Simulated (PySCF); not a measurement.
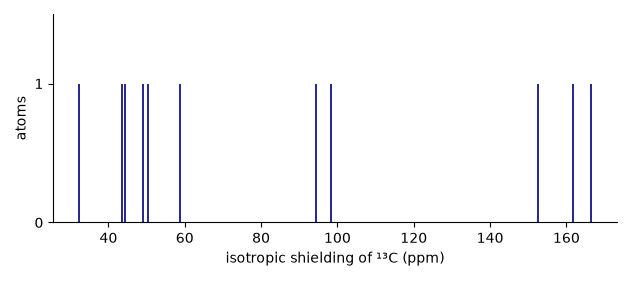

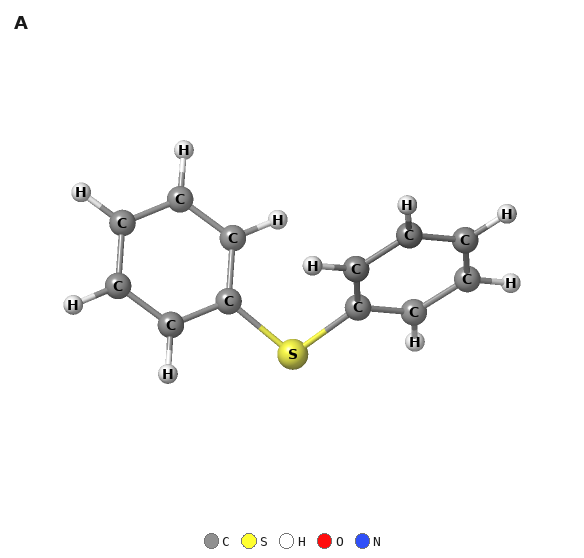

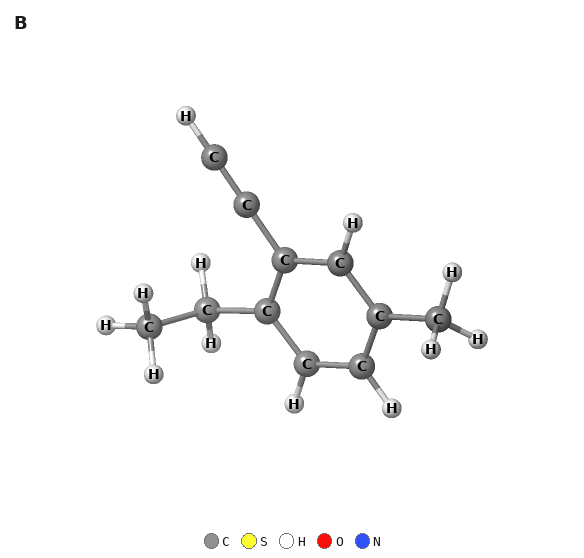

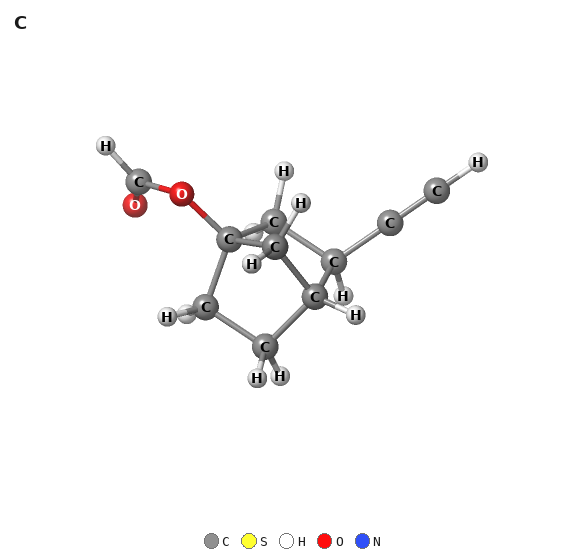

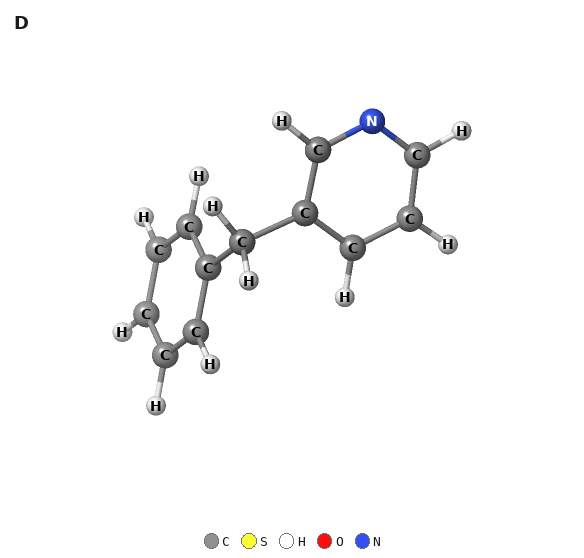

The sticks are computed shieldings of one of the molecules, for one fixed geometry (PBE0-D3(BJ)/def2-SVP) with near-equal lines merged to their mean. Low shielding means a high chemical shift. Method: GIAO PBE0/pcSseg-1 NMR shielding, non-relativistic, gas phase (PySCF 2.14.0).

Match the spectrum to a structure.

Answer. B, `C#Cc1cc(C)ccc1CC`. Its 11 C atoms give lines at 32.2, 43.6, 44.4, 49.2, 50.4, 58.7, 94.3, 98.2, 152.6, 161.8, 166.5 ppm.

Time and hardware: 4 timed runs behind this (PBE0/pcSseg-1 NMR shielding; inputs of 23 to 24 atoms) took 43 to 83 s of wall time each, on 2 threads of Intel Xeon Platinum 8259CL or Intel Xeon Platinum 8488C. The hosts were shared, so the times are rough.
